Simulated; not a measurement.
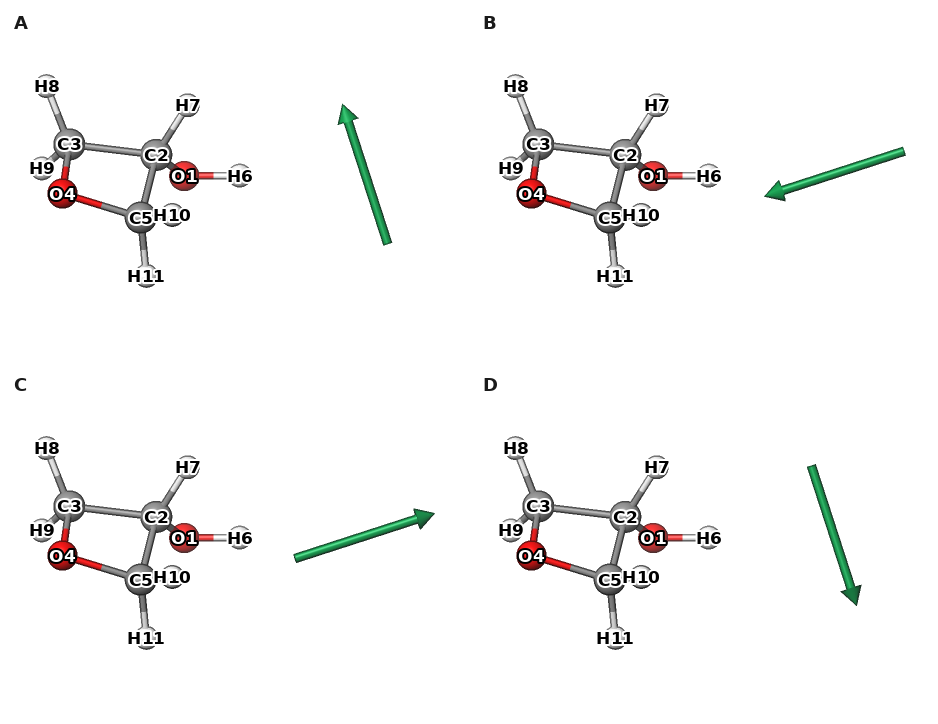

The same molecule four times, each with an arrow. The computed structure is the end point of a PBE-D4/def2-SVP optimisation. No frequency run is at hand to confirm it as a minimum. Level of theory: RKS PBE-D4/def2-SVP.

### Which arrow points along the dipole moment, from the negative to the positive end?

C. The dipole moment is 2.57 D; it points from the side of O4, H9 to the side of H6 (the outermost atoms at the two ends).

The run behind this (11 atoms in its input) took 4 s of wall time on 4 threads of Intel Xeon Platinum 8581C. The host was shared, so the time is rough. The program was a development build.
